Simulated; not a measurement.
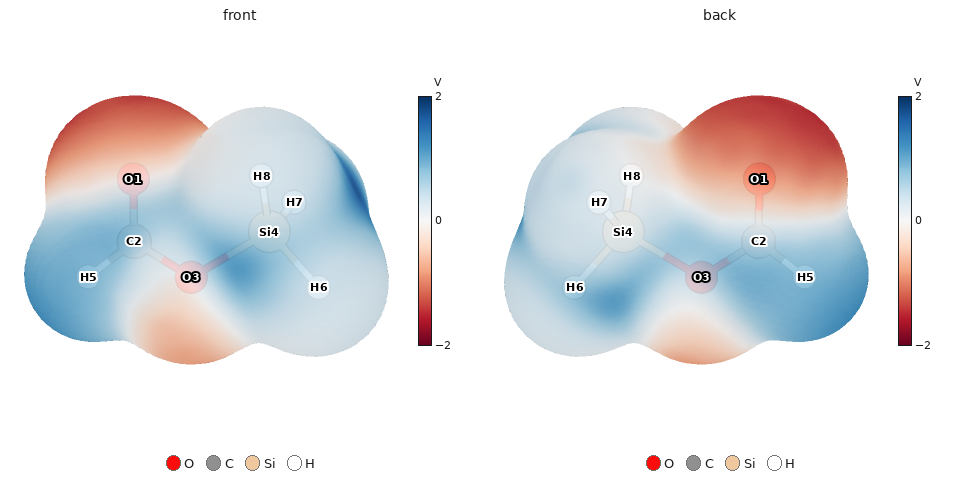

*CH₄O₂Si (SMILES O=CO[SiH3]). The electrostatic potential painted on the density surface at 0.002 e/bohr³, seen from the front and from behind; the colour scale runs from red (negative) to blue (positive).*

Computed with an electronic-structure code, RKS B3LYP/6-31G*.

The calculation's input:

```
crystal:
  periodic: [false, false, false]
  atoms:
    - { symbol: O, position_ang: [1.5031, -0.2613, 1.3767] }
    - { symbol: C, position_ang: [1.4483, 0.3055, 0.2621] }
    - { symbol: O, position_ang: [0.3877, 0.4097, -0.6144] }
    - { symbol: Si, position_ang: [-1.0074, -0.1925, -0.2752] }
    - { symbol: H, position_ang: [2.339, 0.7822, -0.2016] }
    - { symbol: H, position_ang: [-1.9701, 0.0947, -1.4279] }
    - { symbol: H, position_ang: [-0.9871, -1.6725, -0.0915] }
    - { symbol: H, position_ang: [-1.6213, 0.4771, 0.9161] }
basis:
  gaussian: { orbitals: "6-31G*" }
hamiltonian:
  xc: b3lyp
relax:
  f_tol: 0.015
  max_steps: 40
output:
  orbitals: {}
```

Run with:

```sh
dft run input.yaml --threads 1 --pin off --max-ram 2048MiB --backend cpu --events-out ev --progress --plain --runs-dir out
```

The fields are those of the run's last geometry, not of the input's.

Q: Which sites attract a positive test charge, and which a negative one?

A: A positive charge is drawn to the negative regions and a negative charge to the positive ones. The most negative region (about −1.5 V) lies over O1, the most positive (about +1.6 V) over Si4. O1 is a likely acceptor of a hydrogen bond.

The B3LYP/6-31G* relaxation behind this (8 atoms in its input) took 68 s on one thread of Intel Xeon at 2.5 GHz (Skylake/Cascade Lake), with a peak memory of 0.15 GiB. The host was shared with other jobs. The program was a development build.
